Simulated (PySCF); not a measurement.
**AgH: density, localisation and related maps**

```yaml
atoms:
  - { symbol: Ag, position_ang: [0.0000, 0.0000, -0.0151] }
  - { symbol: H, position_ang: [0.0000, 0.0000, 1.6069] }
```

Core potentials replace the inner electrons of Ag.

Level of theory: PBE0/cc-pVDZ(-PP), non-relativistic Hamiltonian with scalar-relativistic core potentials where named, at a bond length of 1.622 Å in PySCF.

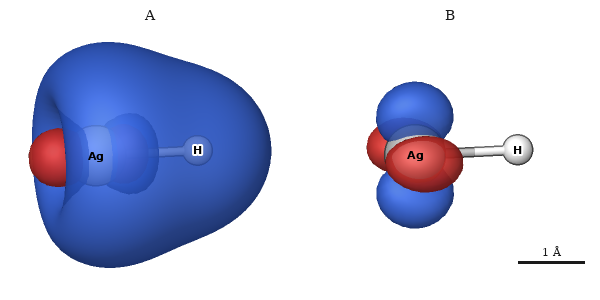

Figure 1. Two frontier orbitals, each drawn at the value that holds 80 % of its norm (blue and red are the two phases), in no order; of a degenerate pair one member is drawn.

### Label each orbital by symmetry, say whether it is occupied, and order them by energy.

Orbital B: δ, occupied, −9.29 eV; almost wholly on Ag.
Orbital A: σ, occupied, −6.77 eV; mainly on Ag (65 %).

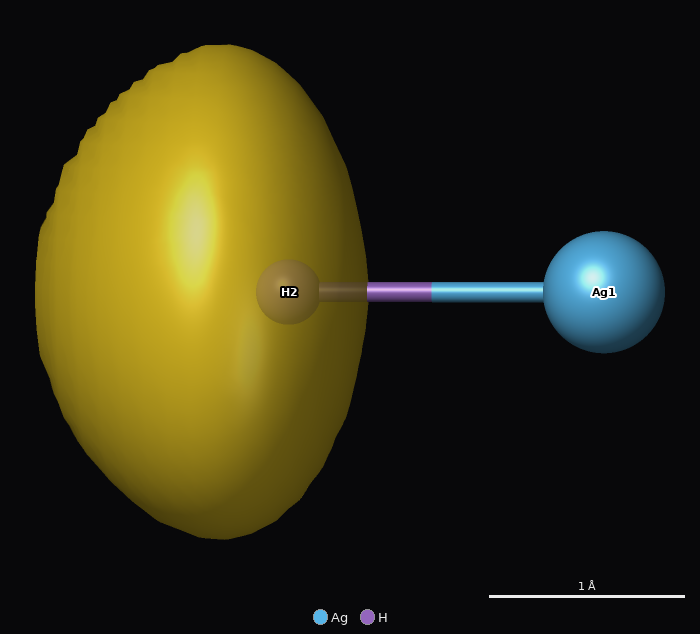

Figure 2. Isosurface of the electron localisation function at 0.8 (yellow), seen from one side. Only the valence region is drawn (cores and ρ < 0.01 e/Å³ removed).

### Describe the localisation domains.

The surface consists of one region around a hydrogen nucleus. Along the contacts the grid gives the following. Ag–H (1.62 Å): the ELF climbs to about 1 towards the hydrogen.

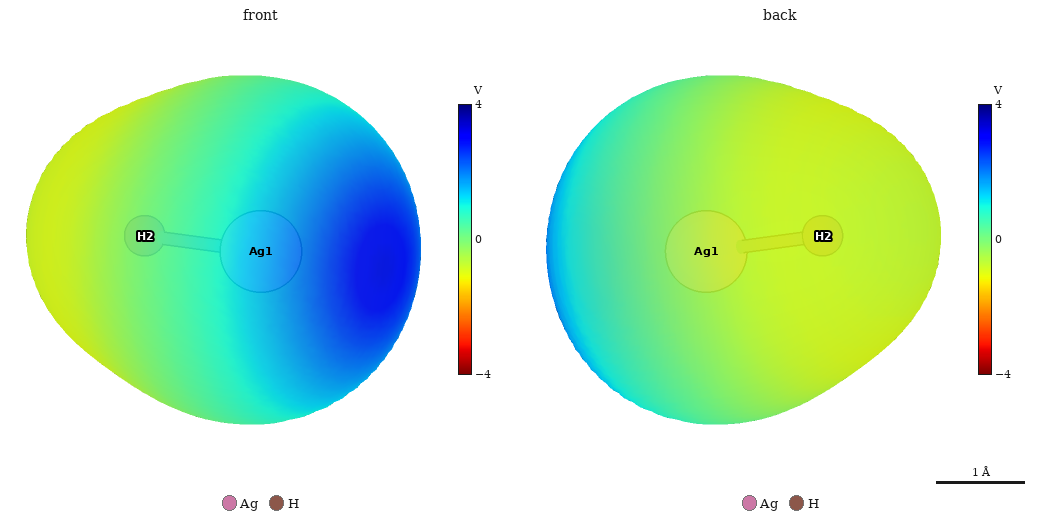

Figure 3. The electrostatic potential painted on the density surface at 0.002 e/bohr³, seen from the front and from behind; the colour scale runs from red (negative) to blue (positive).

### Which sites attract a positive test charge, and which a negative one?

A positive charge is drawn to the negative regions and a negative charge to the positive ones. The most negative region (about −0.9 V) lies over H2, the most positive (about +3.2 V) over Ag1.

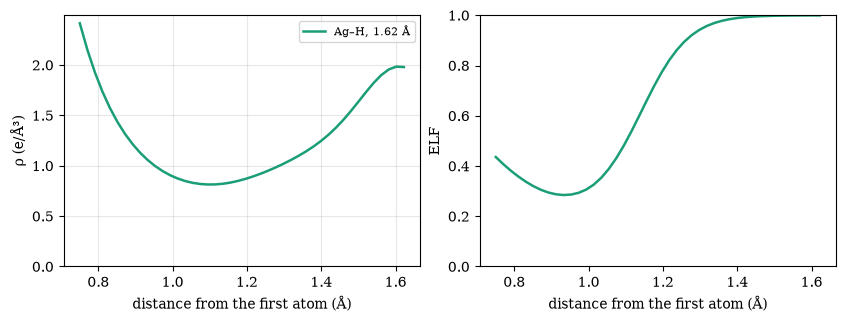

Figure 4. Electron density and ELF along straight lines between neighbouring atoms. The curves leave out the atomic cores.

### What can be read from the curves?

Ag–H (1.62 Å): ρ at the midpoint is about 1.7 e/Å³; the ELF climbs to about 1 towards the hydrogen.
